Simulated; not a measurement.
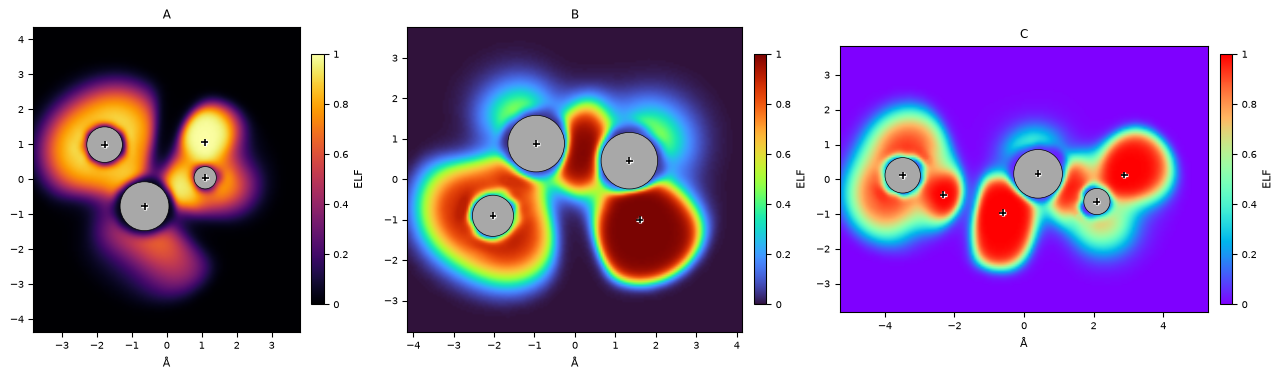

The ELF of 3 systems, each on a plane through atoms (crosses mark nuclei in the plane; grey discs cover the cores).

Computed with RKS PBE0-D4/def2-TZVPP.

System 1: ClH5N2Si, the plane of atoms N2, Si1 and Cl6. The product side of a reaction path; geometry: PBE0-D4/def2-TZVP.

```tsv
atom	x (Å)	y (Å)	z (Å)
Si	-0.3020	-0.7363	-0.0222
N	0.1779	1.0570	0.4561
N	0.0582	-0.5750	-1.5728
H	0.6050	1.3275	-0.4347
H	-1.6463	-0.8426	0.6091
Cl	0.8921	-1.7363	1.3849
H	0.8532	1.1184	1.2123
H	-0.6111	1.6645	0.6549
H	-0.0270	-1.2773	-2.2877
```

System 2: C3H10Si···HCl, the plane of atoms H2, Si1 and C3. The reactant side of a reaction path; geometry: PBE0-D4/def2-TZVP.

```csv
atom,x (Å),y (Å),z (Å)
Si,0.0503,-0.2702,-0.0951
H,1.5431,-0.4744,-0.1210
C,-0.7360,-1.8627,-0.6798
C,-0.3492,1.1501,-1.2424
C,-0.4390,0.1271,1.6643
H,2.5202,0.9192,0.4093
Cl,3.0607,2.0180,0.8188
H,-1.8261,-1.7752,-0.6825
H,-0.4682,-2.6978,-0.0280
H,-0.4170,-2.1112,-1.6948
H,0.1548,2.0655,-0.9228
H,-0.0362,0.9324,-2.2664
H,-1.4252,1.3452,-1.2544
H,0.0629,1.0319,2.0158
H,-1.5178,0.2911,1.7369
H,-0.1772,-0.6890,2.3422
```

System 3: ClH5Si2···H2O, the plane of atoms Si1, Si5 and H8. The reactant side of a reaction path; geometry: PBE0-D4/def2-TZVP.

```xyz
11

Si   -0.2923   -1.0068   -0.8814
Cl    1.7328   -1.4932   -0.8835
H    -0.8020   -1.4634   -2.2007
H    -0.9328   -1.8346    0.1713
Si   -0.5832    1.2947   -0.5476
H     1.5824   -0.3750    1.4851
O     0.8141    0.0667    1.8610
H     0.7288    1.9522   -0.3389
H    -1.2115    1.8696   -1.7716
H    -1.4947    1.5368    0.5981
H     0.4583   -0.5469    2.5082
```

Match each panel to its system.

Answer. Panel A is system 1, ClH5N2Si: the plane holds Si, N, Cl and H. Si–Cl (2.10 Å): the ELF peaks at about 0.85 between the atoms; a polar covalent bond. Panel B is system 3, ClH5Si2···H2O: the plane holds Si, Cl and H. Si–Cl (2.08 Å): the ELF peaks at about 0.85 between the atoms; a shared but strongly polarised pair. Panel C is system 2, C3H10Si···HCl: the plane holds Si, H, C and Cl. H2···H6 (1.78 Å): the ELF dips to about 0.15 between them.

Time and hardware: 3 timed runs behind this (PBE0-D4/def2-TZVPP; inputs of 9 to 16 atoms) took 4.3 to 16 s of wall time each, on 4 to 8 threads of various AMD EPYC and Intel Xeon processors. Launch command of the longest: `dft run in.yaml --threads 4 --pin off --events-out ev --progress --plain --max-ram 9574MiB`. The hosts were shared with other jobs. The program was a development build.
